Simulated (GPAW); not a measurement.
# How all numerical settings together moves the magnetism of linear Re chain, spacing 3.025 A

Two starts of linear Re chain, spacing 3.025 A are run at each rung of all numerical settings together. Which rung is enough?

Program: GPAW 26.7.0. Level of theory: PBE; plane waves with GPAW's PAW setups, scalar-relativistic. Results are calculated unless marked as measured.

## Step 1: Set-up

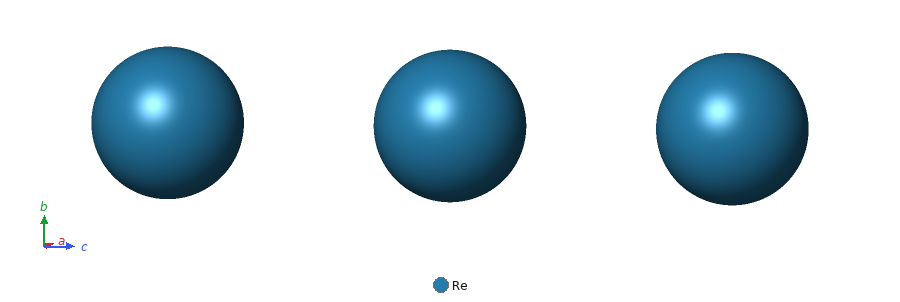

The cell as given, from the side, with the c axis across the page (rhenium blue). 1×1×2 cells are drawn. Some periodic images of atoms are drawn too.

The cell holds 1 atom: 1 Re. Cell: a = 12.000 Å, b = 12.000 Å, c = 3.025 Å, α = 90.0°, β = 90.0°, γ = 90.0°. model lattice. Vacuum lies along a and b. The structure's axis is c.

Structure file:

```cif
data_structure
_symmetry_space_group_name_H-M 'P 1'
_symmetry_Int_Tables_number 1
_cell_length_a 12.0000
_cell_length_b 12.0000
_cell_length_c 3.0250
_cell_angle_alpha 90.000
_cell_angle_beta 90.000
_cell_angle_gamma 90.000
_cell_volume 435.60
loop_
_atom_site_label
_atom_site_type_symbol
_atom_site_fract_x
_atom_site_fract_y
_atom_site_fract_z
_atom_site_occupancy
Re1 Re 0.50000 0.50000 0.00000 1
```

## Step 2: Rung 1 (280 eV, mesh 1×1×4), start ferro +

Several settings change at once from rung to rung, from a quick look to a careful run; the headings and inputs name them.

File order1.py:

```python
import json
import numpy as np
from ase import Atoms
from ase.parallel import paropen, parprint
from gpaw import GPAW

atoms = Atoms(['Re'],
    cell=[[12.0, 0.0, 0.0],
         [0.0, 12.0, 0.0],
         [0.0, 0.0, 3.025]],
    scaled_positions=[[0.5, 0.5, 0.0]],
    pbc=True,
    magmoms=[1.0])
atoms.calc = GPAW(mode={'name': 'pw', 'ecut': 280},
    xc='PBE',
    kpts={'size': (1, 1, 4), 'gamma': True},
    occupations={'name': 'fermi-dirac', 'width': 0.2},
    convergence={'density': 1e-05, 'energy': 1e-05},
    maxiter=200,
    symmetry={'tolerance': 1e-4},
    txt='order1.txt')
e = atoms.get_potential_energy(force_consistent=True)
res = {'free_energy': e, 'energy_sigma0': atoms.get_potential_energy(), 'fermi_energy': atoms.calc.get_fermi_level()}
res['moments'] = atoms.get_magnetic_moments().tolist()
res['total'] = atoms.get_magnetic_moment()
parprint('site moments (muB):', np.round(res['moments'], 3))
parprint(f"total moment: {res['total']:.3f} muB")
parprint(f'free energy: {e:.6f} eV')
atoms.calc.write('order1.gpw')
with paropen('results.json', 'w') as f:
    json.dump(res, f)
```

The run is started by

```console
$ OMP_NUM_THREADS=1 python3 order1.py > order1.log
```

Numbers of over 12 decimals in the logs are rounded to 6 here.

The log of the run:

```text
site moments (muB): [3.177]
total moment: 4.123 muB
free energy: -4.938367 eV

--- order1.txt ---
Input parameters:
  mode=PW(ecut=280),
  convergence={'density': 1e-05, 'energy': 1e-05},
  kpts=MonkhorstPack(size=(1, 1, 4), gamma=True),
  maxiter=200,
  occupations=Occupations(name='fermi-dirac', width=0.2),
  symmetry=Symmetry(tolerance=0.0001),
  xc=XC(name='PBE')

Diagonalizing LCAO Hamiltonian
Converting LCAO to pw mode
        .----------------------------.
       /|                            |
      / |                            |
     /  |                            |
    /   .----------------------------.
   /   /                            /
  /   /                            /
 *   /                            /
 |  /              Re            /
 | /                            /
 |/                            /
 *----------------------------*

Atoms  # Å, Bohr magnetons
|   | symbol |        x |        y |        z |    initial magnetic moments |
|---|--------|----------|----------|----------|-----------------------------|
| 0 |     Re | 6.000000 | 6.000000 | 0.000000 | ( 0.0000,  0.0000,  1.0000) |

Unit cell  # Å
| periodic |         x |         y |        z |   lengths |    angles |
|----------|-----------|-----------|----------|-----------|-----------|
|      yes | 12.000000 |  0.000000 | 0.000000 | 12.000000 | 90.000000 |
|      yes |  0.000000 | 12.000000 | 0.000000 | 12.000000 | 90.000000 |
|      yes |  0.000000 |  0.000000 | 3.025000 |  3.025000 | 90.000000 |

Number of symmetries: 16

BZ-sampling:
  Number of BZ points: 4
  Number of IBZ points: 3

  Monkhorst-Pack size: [1, 1, 4]
  Monkhorst-Pack shift: [0.0, 0.0, 0.125]

Plane wave coefficients: 4664
Cutoff: 280.0 eV

Spin-components: 2 (collinear spins)
Bands:           12
Projectors:      6
Spin-degeneracy: 1
Datatype:        complex128

Parallelization:
  kpt:    1
  domain: 1
  band:   1

Density:
  Valence electrons: 13.0
  Components: 2
  Grid points: [48 48 12]
  Charge: 0.0  # |e|

Potential:
  Grid points: [48 48 12]

[... setups left out ...]
Reference energy: -453687.555516  # eV

eigensolver:
  PPCG
  Converge bands: occupied
  niter=2

density mixing:
  MSR1-Mixer
  Pratt-step length: 0.05
  Maximum mixing coefficient: 0.75
  Old densities: 10
  SVD Regularization: 0.005
  Good broyden scale: 1.0
  Trust region scale: 1.0
  Backstep threshold: 4.0
  History deletion threshold: 6.0
  Fourier metric: weight=20.0, sigma=0.015

occupation numbers:
  Fermi-Dirac:
    width: 0.2000  # eV

poisson solver:
  ecut: 2240.0  # eV

xc functional:
  name: PBE with 2 nearest neighbor stencil

convergence criteria:
- Maximum integral of absolute [dens]ity change: 1e-05 electrons / valence electron
- Maximum [total energy] change in last 3 cyles: 1e-05 eV / valence electron
- Maximum integral of absolute [eigenst]ate change: 4e-08 eV^2 / valence electron
maximum number of iterations: 200

SCF iterations
|iter     |      energy | eigst |  dens |  magmom |
|---------|-------------|-------|-------|---------|
|iter:   1|       0s |   -3.748382 | -0.67 |       |  +1.0011|
|iter:   2|       0s |   -3.743905 | -2.24 | -0.89 |  +1.0420|
|iter:   3|       0s |   -4.460758 | -1.36 | -0.90 |  +2.2848|
|iter:   4|       1s |   -4.766378 | -1.21 | -0.94 |  +3.3513|
|iter:   5|       1s |   -4.805705 | -1.90 | -1.38 |  +3.8033|
|iter:   6|       1s |   -4.813802 | -2.54 | -1.65 |  +4.0522|
|iter:   7|       2s |   -4.812819 | -2.97 | -1.82 |  +3.9272|
|iter:   8|       2s |   -4.818974 | -3.89 | -1.99 |  +4.0327|
|iter:   9|       2s |   -4.823409 | -3.78 | -2.36 |  +4.1251|
|iter:  10|       3s |   -4.823524 | -4.68 | -2.92 |  +4.1261|
|iter:  11|       3s |   -4.823516c| -5.24 | -3.24 |  +4.1250|
|iter:  12|       3s |   -4.823408c| -6.00 | -3.79 |  +4.1226|
|iter:  13|       3s |   -4.823433c| -6.47 | -4.48 |  +4.1231|
|iter:  14|       4s |   -4.823434c| -7.08 | -4.95 |  +4.1232|
|iter:  15|       4s |   -4.823439c| -7.45c| -5.18c|  +4.1233|

Converged in 15 steps
Energy contributions relative to reference atoms: (reference = -453687.555516)

Energy contributions:
  Kinetic:          -1.446643
  Coulomb:           1.992400
  Zero:             -0.056578
  External:          0.000000
  Xc:               -5.197689
  Entropy:          -0.229856
  Spinorbit:         0.000000
  ----------------------------
  Free energy:      -4.938367
  Extrapolated:     -4.823439

dipole moment: (-0.000001, -0.000001, -10.271835)  # |e|*Ang

Total magnetic moment: (0.000000, 0.000000, 4.123262)

Local magnetic moments
|        x |        y |        z |
|----------|----------|----------|
| 0.000000 | 0.000000 | 3.176811 |  # Re   0

Fermi level: -3.463
Eigenvalues  # (at kpt = [0.000, 0.000, 0.000])
| band index |      eig [eV] | occ [0-1] |      eig [eV] | occ [0-1] |
|------------|---------------|-----------|---------------|-----------|
|          0 |       -46.376 |     1.000 |       -44.197 |     1.000 |
|          1 |       -46.376 |     1.000 |       -44.197 |     1.000 |
|          2 |       -45.776 |     1.000 |       -44.070 |     1.000 |
|          3 |        -7.642 |     1.000 |        -6.543 |     1.000 |
|          4 |        -5.690 |     1.000 |        -3.352 |     0.364 |
|          5 |        -5.449 |     1.000 |        -2.673 |     0.019 |
|          6 |        -5.448 |     1.000 |        -2.670 |     0.019 |
|          7 |        -3.566 |     0.626 |        -1.299 |     0.000 |
|          8 |        -3.566 |     0.626 |        -1.299 |     0.000 |
|          9 |        -1.933 |     0.000 |        -0.966 |     0.000 |
|         10 |        -1.933 |     0.000 |        -0.966 |     0.000 |
|         11 |         0.269 |     0.000 |         0.431 |     0.000 |

No gap
No difference between direct/indirect transitions
```

Wall time 7 s (1 MPI rank of AMD EPYC 9R45, shared host); peak memory 0.2 GiB.

Spin moment in the augmentation sphere by atom:

| atom | spin moment in the augmentation sphere (μB) |
| --- | --- |
| Re1 | 3.18 |

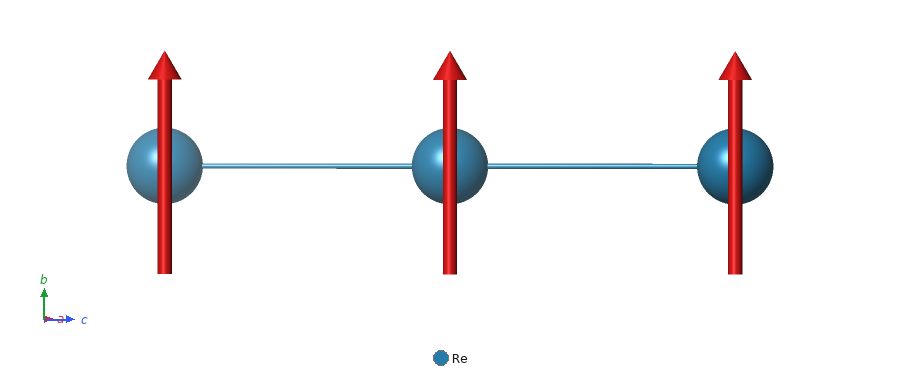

Spin moment in the augmentation sphere as arrows, the longest 3.18 μB. Up and down stand for the sign. Arrows give size and sign along the axis of quantisation, drawn up and down the page. 1×1×2 cells are drawn. Some periodic images of atoms are drawn too.

Read from the output:

| Property | Result |
| --- | --- |
| magnetization | 4.123 μB |
| final state | ferromagnetic |

After 15 cycles the largest moment stands at 3.18 μB.

## Step 3: Rung 1 (280 eV, mesh 1×1×2), start antiferro q=(0,0,1/2) +-

The second start gives the energy difference between the two end states, the quantity that is followed up the ladder. Its q is in fractions of the reciprocal vectors of the first run's cell.

order2.py is the script of step 2 with these lines changed:

```diff
@@ -6,12 +6,13 @@
 
-atoms = Atoms(['Re'],
+atoms = Atoms(['Re', 'Re'],
     cell=[[12.0, 0.0, 0.0],
          [0.0, 12.0, 0.0],
-         [0.0, 0.0, 3.025]],
-    scaled_positions=[[0.5, 0.5, 0.0]],
+         [0.0, 0.0, 6.05]],
+    scaled_positions=[[0.5, 0.5, 0.0],
+         [0.5, 0.5, 0.5]],
     pbc=True,
-    magmoms=[1.0])
+    magmoms=[1.0, -1.0])
 atoms.calc = GPAW(mode={'name': 'pw', 'ecut': 280},
     xc='PBE',
-    kpts={'size': (1, 1, 4), 'gamma': True},
+    kpts={'size': (1, 1, 2), 'gamma': True},
     occupations={'name': 'fermi-dirac', 'width': 0.2},
@@ -20,3 +21,3 @@
     symmetry={'tolerance': 1e-4},
-    txt='order1.txt')
+    txt='order2.txt')
 e = atoms.get_potential_energy(force_consistent=True)
@@ -28,3 +29,3 @@
 parprint(f'free energy: {e:.6f} eV')
-atoms.calc.write('order1.gpw')
+atoms.calc.write('order2.gpw')
 with paropen('results.json', 'w') as f:
```

The run is started by

```console
$ OMP_NUM_THREADS=1 python3 order2.py > order2.log
```

The log of the run:

```text
site moments (muB): [ 3.288 -3.288]
total moment: 0.000 muB
free energy: -10.462835 eV

--- order2.txt ---
Input parameters:
  mode=PW(ecut=280),
  convergence={'density': 1e-05, 'energy': 1e-05},
  kpts=MonkhorstPack(size=(1, 1, 2), gamma=True),
  maxiter=200,
  occupations=Occupations(name='fermi-dirac', width=0.2),
  symmetry=Symmetry(tolerance=0.0001),
  xc=XC(name='PBE')

Diagonalizing LCAO Hamiltonian
Converting LCAO to pw mode
        .----------------------------.
       /|                            |
      / |                            |
     /  |                            |
    /   |                            |
   /    |                            |
  /     |                            |
 *      .----------Re----------------.
 |     /                            /
 |    /                            /
 |   /                            /
 |  /              Re            /
 | /                            /
 |/                            /
 *----------------------------*

Atoms  # Å, Bohr magnetons
|   | symbol |        x |        y |        z |    initial magnetic moments |
|---|--------|----------|----------|----------|-----------------------------|
| 0 |     Re | 6.000000 | 6.000000 | 0.000000 | ( 0.0000,  0.0000,  1.0000) |
| 1 |     Re | 6.000000 | 6.000000 | 3.025000 | ( 0.0000,  0.0000, -1.0000) |

Number of symmetries: 16

BZ-sampling:
  Number of BZ points: 2
  Number of IBZ points: 2

  Monkhorst-Pack size: [1, 1, 2]
  Monkhorst-Pack shift: [0.0, 0.0, 0.25]

Plane wave coefficients: 9309
Cutoff: 280.0 eV

Spin-components: 2 (collinear spins)
Bands:           20
Projectors:      12
[...]
|iter:  12|       8s |  -10.243107c| -6.48 | -4.17 |  +0.0000|
|iter:  13|       9s |  -10.243097c| -7.03 | -4.29 |  -0.0000|
|iter:  14|      10s |  -10.243076c| -7.37 | -4.70 |  -0.0000|
|iter:  15|      10s |  -10.243076c| -7.54c| -5.22c|  +0.0000|

Converged in 15 steps
Energy contributions relative to reference atoms: (reference = -907375.111031)

Energy contributions:
  Kinetic:          -7.360606
  Coulomb:           7.720792
  Zero:             -0.109987
  External:          0.000000
  Xc:              -10.273515
  Entropy:          -0.439519
  Spinorbit:         0.000000
  ----------------------------
  Free energy:     -10.462835
  Extrapolated:    -10.243076

dipole moment: (-0.000002, -0.000002, -20.541081)  # |e|*Ang

Total magnetic moment: (0.000000, 0.000000, 0.000001)

Local magnetic moments
|        x |        y |         z |
|----------|----------|-----------|
| 0.000000 | 0.000000 |  3.288153 |  # Re   0
| 0.000000 | 0.000000 | -3.288153 |  # Re   1

Fermi level: -3.258
Eigenvalues  # (at kpt = [0.000, 0.000, 0.000])
| band index |      eig [eV] | occ [0-1] |      eig [eV] | occ [0-1] |
|------------|---------------|-----------|---------------|-----------|
|          0 |       -46.509 |     1.000 |       -46.509 |     1.000 |
|        ... |               |           |               |           |
|          4 |       -44.296 |     1.000 |       -44.296 |     1.000 |
|          5 |       -44.241 |     1.000 |       -44.241 |     1.000 |
|          6 |        -7.191 |     1.000 |        -7.191 |     1.000 |
|          7 |        -5.438 |     1.000 |        -5.438 |     1.000 |
[...]
|         16 |        -2.100 |     0.003 |        -2.100 |     0.003 |
|         17 |        -1.562 |     0.000 |        -1.562 |     0.000 |
|         18 |        -1.562 |     0.000 |        -1.562 |     0.000 |
|         19 |        -1.176 |     0.000 |        -1.176 |     0.000 |

No gap
No difference between direct/indirect transitions
```

Run time: 13 s. Hardware: 1 MPI rank; peak memory 0.29 GiB.

Spin moment in the augmentation sphere by atom:

| atom | spin moment in the augmentation sphere (μB) |
| --- | --- |
| Re1 | 3.29 |
| Re2 | -3.29 |

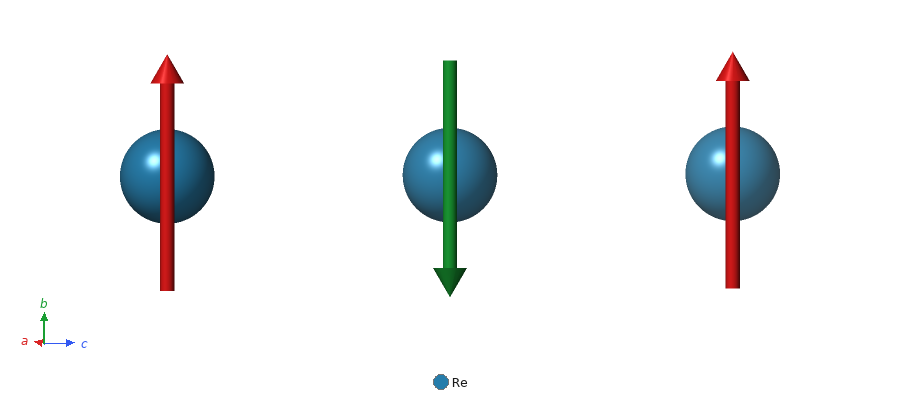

Spin moment in the augmentation sphere as arrows, the longest 3.29 μB. Up and down stand for the sign. Arrows give size and sign along the axis of quantisation, drawn up and down the page. The two directions have two colours. Some periodic images of atoms are drawn too.

Numbers from this step:

- magnetization: 0 μB
- final state: antiferromagnetic

This start lies -293.1 meV a seeded atom from the first; its largest moment is 3.29 μB.

## Step 4: Rung 2 (380 eV, mesh 1×1×6), start ferro +

order1.py is the script of step 2 with these lines changed:

```diff
@@ -13,6 +13,6 @@
     magmoms=[1.0])
-atoms.calc = GPAW(mode={'name': 'pw', 'ecut': 280},
+atoms.calc = GPAW(mode={'name': 'pw', 'ecut': 380},
     xc='PBE',
-    kpts={'size': (1, 1, 4), 'gamma': True},
-    occupations={'name': 'fermi-dirac', 'width': 0.2},
+    kpts={'size': (1, 1, 6), 'gamma': True},
+    occupations={'name': 'fermi-dirac', 'width': 0.15},
     convergence={'density': 1e-05, 'energy': 1e-05},
```

The run is started by

```console
$ OMP_NUM_THREADS=1 python3 order1.py > order1.log
```

The log of the run:

```text
site moments (muB): [3.348]
total moment: 4.463 muB
free energy: -4.873916 eV

--- order1.txt ---
Input parameters:
  mode=PW(ecut=380),
  convergence={'density': 1e-05, 'energy': 1e-05},
  kpts=MonkhorstPack(size=(1, 1, 6), gamma=True),
  maxiter=200,
  occupations=Occupations(name='fermi-dirac', width=0.15),
  symmetry=Symmetry(tolerance=0.0001),
  xc=XC(name='PBE')

Diagonalizing LCAO Hamiltonian
[...]
|          3 |        -7.756 |     1.000 |        -6.293 |     1.000 |
|          4 |        -5.689 |     1.000 |        -3.191 |     0.215 |
[...]
|          8 |        -3.516 |     0.704 |        -1.150 |     0.000 |
|          9 |        -1.960 |     0.000 |        -0.856 |     0.000 |
|         10 |        -1.960 |     0.000 |        -0.856 |     0.000 |
|         11 |         0.251 |     0.000 |         0.481 |     0.000 |

No gap
No difference between direct/indirect transitions


[key lines of the parts left out:]
Free energy:      -4.873916
Converged in 16 steps
dipole moment: (-0.000001, -0.000001, -10.242824)  # |e|*Ang
Fermi level: -3.386
```

The job ended after 10 s (1 MPI rank; peak memory 0.25 GiB).

Read from the output:

* magnetization: 4.463 μB
* final state: ferromagnetic
* largest moment: 3.348 μB

The largest moment moves by +0.17 μB from rung 1, at 1.5 times its CPU time.

## Step 5: Rung 2 (380 eV, mesh 1×1×3), start antiferro q=(0,0,1/2) +-

order2.py is the script of step 3 with these lines changed:

```diff
@@ -14,6 +14,6 @@
     magmoms=[1.0, -1.0])
-atoms.calc = GPAW(mode={'name': 'pw', 'ecut': 280},
+atoms.calc = GPAW(mode={'name': 'pw', 'ecut': 380},
     xc='PBE',
-    kpts={'size': (1, 1, 2), 'gamma': True},
-    occupations={'name': 'fermi-dirac', 'width': 0.2},
+    kpts={'size': (1, 1, 3), 'gamma': True},
+    occupations={'name': 'fermi-dirac', 'width': 0.15},
     convergence={'density': 1e-05, 'energy': 1e-05},
```

The run is started by

```console
$ OMP_NUM_THREADS=1 python3 order2.py > order2.log
```

The log of the run:

```text
site moments (muB): [ 3.432 -3.432]
total moment: -0.000 muB
free energy: -10.254022 eV

--- order2.txt ---
Input parameters:
  mode=PW(ecut=380),
  convergence={'density': 1e-05, 'energy': 1e-05},
  kpts=MonkhorstPack(size=(1, 1, 3), gamma=True),
  maxiter=200,
  occupations=Occupations(name='fermi-dirac', width=0.15),
  symmetry=Symmetry(tolerance=0.0001),
  xc=XC(name='PBE')

Diagonalizing LCAO Hamiltonian
[...]
|          6 |        -7.349 |     1.000 |        -7.349 |     1.000 |
|          7 |        -5.612 |     1.000 |        -5.612 |     1.000 |
[...]
|         16 |        -2.270 |     0.001 |        -2.270 |     0.001 |
|         17 |        -1.611 |     0.000 |        -1.611 |     0.000 |
|         18 |        -1.611 |     0.000 |        -1.611 |     0.000 |
|         19 |        -1.289 |     0.000 |        -1.289 |     0.000 |

No gap
No difference between direct/indirect transitions


[key lines of the parts left out:]
Free energy:     -10.254022
Converged in 16 steps
dipole moment: (-0.000002, -0.000002, -20.613922)  # |e|*Ang
Fermi level: -3.296
```

Wall time 19 s (1 MPI rank); peak memory 0.37 GiB.

Numbers from this step:

- magnetization: 0 μB
- final state: antiferromagnetic
- largest moment: 3.432 μB

This start lies -253.1 meV a seeded atom from the first, a change of +40.0 meV since rung 1; its largest moment is 3.43 μB.

## Step 6: Rung 3 (500 eV, mesh 1×1×8), start ferro +

order1.py is the script of step 4 with these lines changed:

```diff
@@ -13,6 +13,6 @@
     magmoms=[1.0])
-atoms.calc = GPAW(mode={'name': 'pw', 'ecut': 380},
+atoms.calc = GPAW(mode={'name': 'pw', 'ecut': 500},
     xc='PBE',
-    kpts={'size': (1, 1, 6), 'gamma': True},
-    occupations={'name': 'fermi-dirac', 'width': 0.15},
+    kpts={'size': (1, 1, 8), 'gamma': True},
+    occupations={'name': 'fermi-dirac', 'width': 0.1},
     convergence={'density': 1e-05, 'energy': 1e-05},
```

The run is started by

```console
$ OMP_NUM_THREADS=1 python3 order1.py > order1.log
```

The log of the run:

```text
site moments (muB): [3.213]
total moment: 4.259 muB
free energy: -4.896300 eV

--- order1.txt ---
Input parameters:
  mode=PW(ecut=500),
  convergence={'density': 1e-05, 'energy': 1e-05},
  kpts=MonkhorstPack(size=(1, 1, 8), gamma=True),
  maxiter=200,
  occupations=Occupations(name='fermi-dirac', width=0.1),
  symmetry=Symmetry(tolerance=0.0001),
  xc=XC(name='PBE')

Diagonalizing LCAO Hamiltonian
[...]
|          3 |        -7.641 |     1.000 |        -6.455 |     1.000 |
|          4 |        -5.644 |     1.000 |        -3.224 |     0.180 |
[...]
|          8 |        -3.442 |     0.661 |        -1.198 |     0.000 |
|          9 |        -1.936 |     0.000 |        -0.873 |     0.000 |
|         10 |        -1.936 |     0.000 |        -0.873 |     0.000 |
|         11 |         0.243 |     0.000 |         0.507 |     0.000 |

No gap
No difference between direct/indirect transitions


[key lines of the parts left out:]
Free energy:      -4.896300
Converged in 15 steps
dipole moment: (-0.000001, -0.000001, -10.244880)  # |e|*Ang
Fermi level: -3.376
```

Run time: 16 s. Hardware: 1 MPI rank; peak memory 0.33 GiB.

Numbers from this step:

- magnetization: 4.259 μB
- final state: ferromagnetic
- largest moment: 3.213 μB

The largest moment moves by -0.14 μB from rung 2, at 1.6 times its CPU time.

(Continued in part 2 of 2.)

[Logs and program files are shortened in this print: banners, set-up blocks, solver, clock and traceback lines can be left out without a mark of their own.]

[Logs are printed without paths, hosts, clocks, repeated set-up lines and the standing remarks that a program may print on its own settings, such as how far it seeks lower states.]

[Hosts, paths, dates, database ids (printed as entryN), source tags and the programs' standing remarks are cut or masked in the printed files.]

[Where a cell is said to come from a database of computed structures, the database is the Materials Project.]
